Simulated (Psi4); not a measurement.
# Excited-state calculation of BH2F

BH2F, computed with TDA (BHLYP)/def2-SVPD, RKS (Psi4 1.11).

The geometry comes from this level: PBE0-D4/def2-TZVP.

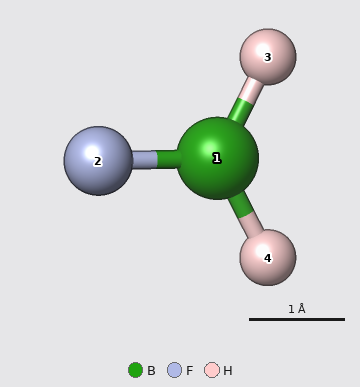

Figure 1. The structure as given in the input (ball-and-stick view, seen at a tilt; atoms are numbered from 1 in the order of the input).

Results in brief:

| quantity | value |
| --- | --- |
| outcome | converged |
| total energy | −125.783596 hartree |
| basis functions | 59 |
| HOMO | −10.95 eV |
| LUMO | −0.16 eV |
| dipole moment | 0.93 D |
| lowest excitation | 6.45 eV |
| hardware | 1 thread of AMD EPYC (Zen 3), 128 GiB of memory available, shared host |
| wall time | 19 s |
| peak memory | 0.61 GiB |

Input file (run.py):
```python
import psi4

psi4.set_memory('1600 MB')
psi4.set_num_threads(1)
psi4.set_output_file('psi4.out', False)

m = psi4.geometry("""
0 1
B     -0.05158952    -0.00755890    -0.05820356
F      2.00537736    -0.56068174     1.22813301
H     -1.91334770    -1.22662123     0.35186700
H      0.06462863     1.68110036    -1.56015789
units au
symmetry c1
""")

psi4.set_options({
    'basis': 'def2-SVPD',
    'reference': 'rks',
    'puream': True,
    'scf_type': 'pk',
    'dft_radial_points': 99,
    'dft_spherical_points': 590,
    'save_jk': True,
})

from psi4.driver.procrouting.response.scf_response import tdscf_excitations
result, w = psi4.energy('BHHLYP', return_wfn=True)
states = tdscf_excitations(w, states=4, tda=True)
for k, s in enumerate(states, 1):
    print(f"root {k}: {s['EXCITATION ENERGY'] * 27.211386:.4f} eV  f = {s['OSCILLATOR STRENGTH (LEN)']:.4f}  {s['SYMMETRY']}")
print(f'total energy {result:.8f} hartree = {result * 27.211386:.5f} eV')
```

Run as:
```bash
python run.py
```

The program's output:
```
Psi4 1.11 release

   => Loading Basis Set <=

    Name: DEF2-SVPD
    Role: ORBITAL
    Keyword: BASIS

         ---------------------------------------------------------
                                   SCF
                              RKS Reference
                        1 Threads,   1525 MiB Core
         ---------------------------------------------------------

  ==> Geometry <==

    Molecular point group: c1
    Full point group: C1

    Geometry (in Bohr), charge = 0, multiplicity = 1:

       Center              X                  Y                   Z               Mass
    ------------   -----------------  -----------------  -----------------  -----------------
         B           -1.165395785705     0.313370602412    -0.728777804508    11.009305360000
         F            0.891571094295    -0.239752237588     0.557558765492    18.998403162730
         H           -3.027153965705    -0.905691727588    -0.318707244508     1.007825032230
         H           -1.049177635705     2.002029862412    -2.230732134508     1.007825032230

  Running in c1 symmetry.

  Rotational constants: A =      7.45578  B =      1.07051  C =      0.93610 [cm^-1]
  Rotational constants: A = 223518.73960  B =  32093.00132  C =  28063.60607 [MHz]
  Nuclear repulsion =   27.175758523276198

  Charge       = 0
  Multiplicity = 1
  Electrons    = 16
  Nalpha       = 8
  Nbeta        = 8

  ==> Algorithm <==

  SCF Algorithm Type is PK.
  DIIS enabled.
  MOM disabled.
  Fractional occupation disabled.
  Guess Type is SAD.
  Energy threshold   = 1.00e-06
  Density threshold  = 1.00e-06
  Integral threshold = 1.00e-12

  ==> Primary Basis <==

  Basis Set: DEF2-SVPD
    Blend: DEF2-SVPD
    Number of shells: 25
    Number of basis functions: 59
    Number of Cartesian functions: 63
    Spherical Harmonics?: true
    Max angular momentum: 2

  ==> DFT Potential <==

   => LibXC <=

    Version 7.1.2

   => Composite Functional: BHANDHLYP <=

    BHandHLYP Hyb-GGA Exchange-Correlation Functional

    Defined through Gaussian implementation.

    Deriv               =              1
    GGA                 =           TRUE
    Meta                =          FALSE

    Exchange Hybrid     =           TRUE
    MP2 Hybrid          =          FALSE

   => Exchange Functionals <=

    0.5000         Becke 88

   => Exact (HF) Exchange <=

    0.5000               HF

   => Correlation Functionals <=

    1.0000   Lee, Yang & Parr

   => LibXC Density Thresholds  <==

    XC_HYB_GGA_XC_BHANDHLYP:  1.00E-15

   => Molecular Quadrature <=

    Radial Scheme          =       TREUTLER
    Pruning Scheme         =           NONE
    Nuclear Scheme         =       TREUTLER

    Blocking Scheme        =         OCTREE
    BS radius alpha        =              1
    Pruning alpha          =              1
    Radial Points          =             99
    Spherical Points       =            590
    Total Points           =         227107
    Total Blocks           =           1678
    Max Points             =            256
    Max Functions          =             59
    Weights Tolerance      =       1.00E-15

  ==> Integral Setup <==

  Using in-core PK algorithm.
   Calculation information:
      Number of atoms:                   4
      Number of AO shells:              25
      Number of primitives:             41
      Number of atomic orbitals:        63
      Number of basis functions:        59

      Integral cutoff                 1.00e-12
      Number of threads:                 1

  Performing in-core PK
  Using 3134670 doubles for integral storage.
  We computed 52975 shell quartets total.
  Whereas there are 52975 unique shell quartets.

  ==> DiskJK: Disk-Based J/K Matrices <==

    J tasked:                  Yes
    K tasked:                  Yes
    wK tasked:                  No
    Memory [MiB]:              762
    Schwarz Cutoff:          1E-12

  Cached 100.0% of DFT collocation blocks in 0.373 [GiB].

  Minimum eigenvalue in the overlap matrix is 5.6976363494E-04.
  Reciprocal condition number of the overlap matrix is 9.3409570117E-05.
    Using symmetric orthogonalization.

  ==> Pre-Iterations <==

  SCF Guess: Superposition of Atomic Densities via on-the-fly atomic UHF (no occupation information).

   -------------------------
    Irrep   Nso     Nmo
   -------------------------
     A         59      59
   -------------------------
    Total      59      59
   -------------------------

  ==> Iterations <==

                        Total Energy        Delta E     RMS |[F,P]|

   @RKS iter SAD:  -125.18339646780599   -1.25183e+02   0.00000e+00
   @RKS iter   1:  -125.75426412994926   -5.70868e-01   4.99458e-03 ADIIS/DIIS
   @RKS iter   2:  -125.75121542356300    3.04871e-03   5.49979e-03 ADIIS/DIIS
   @RKS iter   3:  -125.78340940730784   -3.21940e-02   3.42972e-04 ADIIS/DIIS
   @RKS iter   4:  -125.78359108601406   -1.81679e-04   5.05325e-05 DIIS
   @RKS iter   5:  -125.78359602313367   -4.93712e-06   6.41845e-06 DIIS
   @RKS iter   6:  -125.78359610792279   -8.47891e-08   8.45145e-07 DIIS
  Energy and wave function converged.

  ==> Post-Iterations <==

   Electrons on quadrature grid:
      Ntotal   =   16.0000000370 ; deviation = 3.701e-08

    Orbital Energies [Eh]
    ---------------------

    Doubly Occupied:

       1A    -25.332867     2A     -7.165158     3A     -1.368292
       4A     -0.666669     5A     -0.582792     6A     -0.561221
       7A     -0.530096     8A     -0.402553

    Virtual:

       9A     -0.006003    10A      0.041521    11A      0.095383
      12A      0.128842    13A      0.137063    14A      0.150918
      15A      0.158656    16A      0.182064    17A      0.191769
      18A      0.205361    19A      0.267562    20A      0.282125
      21A      0.295489    22A      0.317824    23A      0.358912
      24A      0.375825    25A      0.382494    26A      0.434919
      27A      0.447054    28A      0.455078    29A      0.466619
      30A      0.573446    31A      0.592786    32A      0.630818
      33A      0.657280    34A      0.726605    35A      0.820462
      36A      0.865844    37A      0.960100    38A      1.007519
      39A      1.074854    40A      1.244002    41A      1.318076
      42A      1.463341    43A      1.517114    44A      1.600038
      45A      1.634154    46A      1.670086    47A      1.856312
      48A      1.922412    49A      2.073392    50A      2.074903
      51A      2.078923    52A      2.309877    53A      2.720770
      54A      2.791881    55A      3.440492    56A      3.464229
      57A      3.527190    58A      3.683297    59A      3.975508

    Final Occupation by Irrep:
              A
    DOCC [     8 ]
    NA   [     8 ]
    NB   [     8 ]

  @RKS Final Energy:  -125.78359610792279

   => Energetics <=

    Nuclear Repulsion Energy =             27.1757585232761976
    One-Electron Energy =                -227.0266330643117101
    Two-Electron Energy =                  81.9531233252669011
    DFT Exchange-Correlation Energy =      -7.8858448921541733
    Empirical Dispersion Energy =           0.0000000000000000
    VV10 Nonlocal Energy =                  0.0000000000000000
    Total Energy =                       -125.7835961079227900

Computation Completed

Properties will be evaluated at   0.000000,   0.000000,   0.000000 [a0]

Properties computed using the SCF density matrix

 Multipole Moments:

 ------------------------------------------------------------------------------------
     Multipole            Electronic (a.u.)      Nuclear  (a.u.)        Total (a.u.)
 ------------------------------------------------------------------------------------

 L = 1.  Multiply by 2.5417464519 to convert [e a0] to [Debye]
 Dipole X            :          1.5770723           -1.8791707           -0.3020984
 Dipole Y            :         -0.4242507            0.5054210            0.0811703
 Dipole Z            :          0.9864557           -1.1752995           -0.1888438
 Magnitude           :                                                    0.3653957

 ------------------------------------------------------------------------------------

	total time  =          4 seconds =       0.07 minutes

******************************************************************************************
**********                               WARNING                                **********
**********       The names of excited state variables changed between 1.5       **********
**********     and 1.6. For a quick solution, remove the symmetry specifier     **********
**********   from the variable name. For full details, see 'Notes on Psivars'   **********
**********                        in the documentation.                         **********
******************************************************************************************

         ---------------------------------------------------------
                         TDSCF excitation energies
         ---------------------------------------------------------

  ==> Options <==

     Residual threshold  : 1.0000e-04
     Initial guess       : denominators
     Reference           : RHF
     Solver type         : TDA (Davidson)

  ==> Requested Excitations <==

      4 singlet states with A symmetry

  ==> Seeking the lowest 4 singlet states with A symmetry

                         Generalized Davidson Solver

  ==> Options <==

    Max number of iterations        = 60
    Eigenvector tolerance           = 1.0000e-04
    Max number of expansion vectors = 800

  => Iterations <=
                           Max[D[value]]     Max[|R|]   # vectors
  DavidsonSolver iter   1:   3.97290e-01  7.81117e-02     16
  DavidsonSolver iter   2:   1.14892e-02  2.89403e-02     20
  DavidsonSolver iter   3:   9.44576e-04  6.87490e-03     24
  DavidsonSolver iter   4:   5.42577e-05  2.48390e-03     28
  DavidsonSolver iter   5:   3.95970e-06  3.76704e-04     31
  DavidsonSolver iter   6:   1.11733e-07  7.28339e-05     32      Converged

******************************************************************************************
**********                               WARNING                                **********
**********  Length-gauge rotatory strengths are **NOT** gauge-origin invariant  **********
******************************************************************************************

                                    Excitation Energy         Total Energy        Oscillator Strength             Rotatory Strength
     #   Sym: GS->ES (Trans)        au              eV              au          au (length)    au (velocity)    au (length)    au (velocity)
    ---- -------------------- --------------- --------------- --------------- --------------- --------------- --------------- ---------------
     1        A->A (1 A)       0.23713         6.45255        -125.54647       0.0000          0.0000         -0.0000         -0.0000
     2        A->A (1 A)       0.34720         9.44774        -125.43640       0.0639          0.0520          0.0000          0.0000
     3        A->A (1 A)       0.38458         10.46505       -125.39901       0.0280          0.0437         -0.0000         -0.0000
     4        A->A (1 A)       0.38480         10.47088       -125.39880       0.1270          0.0454          0.0000          0.0000

Contributing excitations
Only contributions with abs(coeff) > 1.00e-01 will be printed:

Excited State    1 (1 A):   0.23713 au   192.15 nm f = 0.0000
  Sums of squares: Xssq =  1.000000e+00
      8a  ->   9a     0.992077 (98.422%)

Excited State    2 (1 A):   0.34720 au   131.23 nm f = 0.0639
  Sums of squares: Xssq =  1.000000e+00
      8a  ->  10a    -0.971374 (94.357%)
      8a  ->  11a     0.170351 ( 2.902%)

Excited State    3 (1 A):   0.38458 au   118.47 nm f = 0.0280
  Sums of squares: Xssq =  1.000000e+00
      8a  ->  10a     0.175129 ( 3.067%)
      8a  ->  11a     0.964935 (93.110%)
      8a  ->  14a    -0.122671 ( 1.505%)

Excited State    4 (1 A):   0.38480 au   118.41 nm f = 0.1270
  Sums of squares: Xssq =  1.000000e+00
      4a  ->   9a    -0.167771 ( 2.815%)
      7a  ->   9a     0.970929 (94.270%)

******************************************************************************************
**********                               WARNING                                **********
**********       The names of excited state variables changed between 1.5       **********
**********     and 1.6. For a quick solution, remove the symmetry specifier     **********
**********   from the variable name. For full details, see 'Notes on Psivars'   **********
**********                        in the documentation.                         **********
******************************************************************************************
```

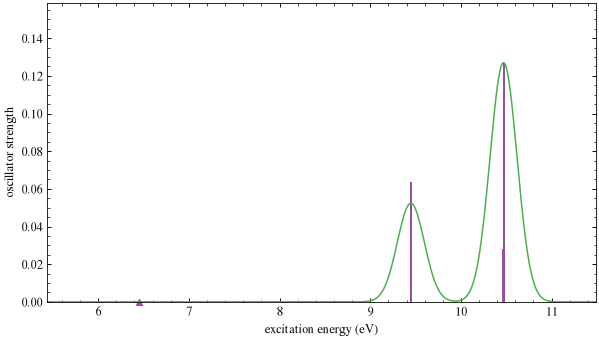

Figure 2. Computed excitations as sticks (degenerate states added up, dark ones marked on the axis), with a Gaussian envelope of 0.35 eV full width at half maximum, scaled to the tallest. Of the 4 states the lowest lies at 6.45 eV (f = 0.000); the strongest line is at 10.47 eV, or 118 nm (f = 0.127).

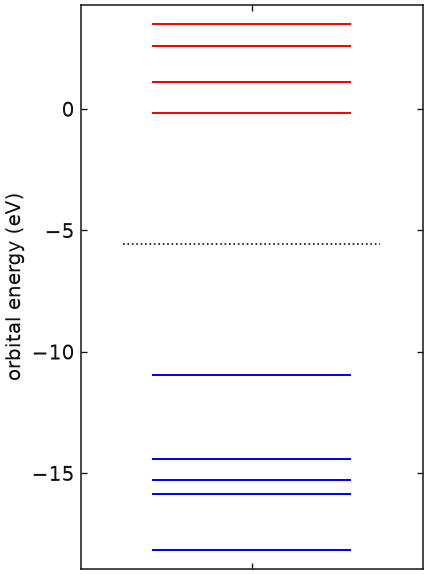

Figure 3. Orbital energies near the frontier; the dotted line parts filled from empty levels, and levels within 0.02 eV of each other stand side by side. Highest filled −10.95 eV, lowest empty −0.16 eV, 10.79 eV apart.
